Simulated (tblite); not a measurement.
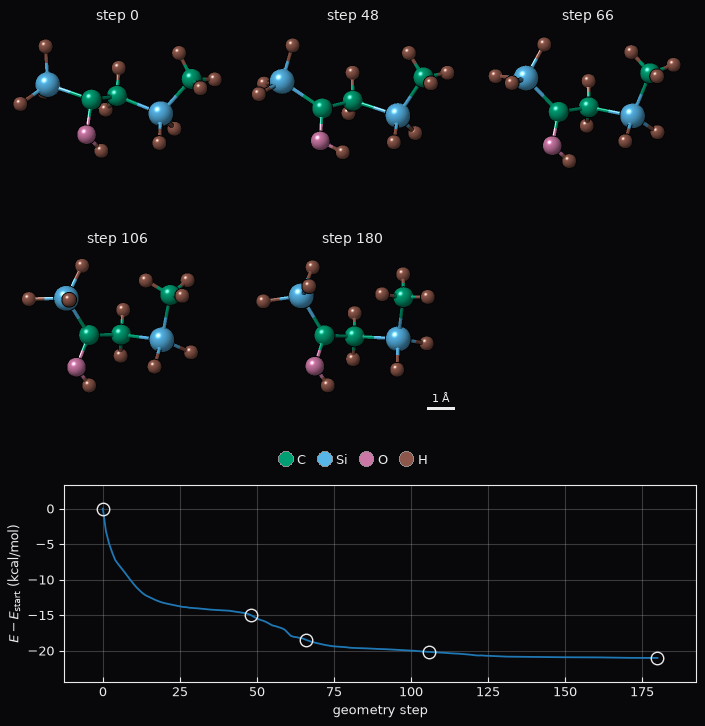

Frames of a relaxation of C₃H₁₁OSi₂ (multiplicity 2), marked on the history of the run. A ball-and-stick model, seen face on.

Theory: tblite, GFN2-xTB geometry optimisation, gas phase. 

**Describe the path.**

After 180 geometry steps the energy has fallen by 21.0 kcal/mol. The largest move after the best rigid fit is that of an H atom, 2.77 Å. By element the largest moves are H 2.77 Å, C 0.99 Å, Si 0.90 Å, O 0.76 Å. Among the contacts that change: C–Si 1.840 → 1.932 Å, C–C 1.517 → 1.473 Å, C–H 1.119 → 1.086 Å, C–O 1.407 → 1.373 Å. Bond angles that change, for instance: C–C–Si 107.6° → 126.6°, O–C–Si 105.1° → 115.6°, H–C–H 113.6° → 107.4°. Among other motions, groups turn about C–Si by about 65°, C–Si by about 30°. Cost: 1.4 s on 1 thread of Arm Neoverse V1 (shared host). From step 0 to 48: an H atom moves most (0.71 Å), energy −15.0 kcal/mol. From step 48 to 66: an H atom moves most (0.93 Å), energy −3.50 kcal/mol. From step 66 to 106: an H atom moves most (1.06 Å), energy −1.68 kcal/mol. From step 106 to 180: an H atom moves most (1.01 Å), energy −0.85 kcal/mol.

```json
{"step": "0", "E − E(0), kcal/mol": "0.00"}
{"step": "1", "E − E(0), kcal/mol": "-3.17"}
{"step": "2", "E − E(0), kcal/mol": "-4.89"}
{"step": "3", "E − E(0), kcal/mol": "-6.14"}
{"step": "4", "E − E(0), kcal/mol": "-7.23"}
{"step": "5", "E − E(0), kcal/mol": "-7.82"}
{"step": "6", "E − E(0), kcal/mol": "-8.37"}
{"step": "7", "E − E(0), kcal/mol": "-8.92"}
{"step": "8", "E − E(0), kcal/mol": "-9.50"}
{"step": "9", "E − E(0), kcal/mol": "-10.07"}
{"step": "10", "E − E(0), kcal/mol": "-10.61"}
{"step": "19", "E − E(0), kcal/mol": "-13.17"}
{"step": "28", "E − E(0), kcal/mol": "-13.94"}
{"step": "37", "E − E(0), kcal/mol": "-14.26"}
{"step": "46", "E − E(0), kcal/mol": "-14.69"}
{"step": "55", "E − E(0), kcal/mol": "-16.43"}
{"step": "64", "E − E(0), kcal/mol": "-18.20"}
{"step": "73", "E − E(0), kcal/mol": "-19.25"}
{"step": "82", "E − E(0), kcal/mol": "-19.62"}
{"step": "91", "E − E(0), kcal/mol": "-19.77"}
{"step": "99", "E − E(0), kcal/mol": "-19.95"}
{"step": "108", "E − E(0), kcal/mol": "-20.21"}
{"step": "117", "E − E(0), kcal/mol": "-20.46"}
{"step": "126", "E − E(0), kcal/mol": "-20.73"}
{"step": "135", "E − E(0), kcal/mol": "-20.85"}
{"step": "144", "E − E(0), kcal/mol": "-20.89"}
{"step": "153", "E − E(0), kcal/mol": "-20.91"}
{"step": "162", "E − E(0), kcal/mol": "-20.94"}
{"step": "171", "E − E(0), kcal/mol": "-21.00"}
{"step": "180", "E − E(0), kcal/mol": "-21.01"}
```
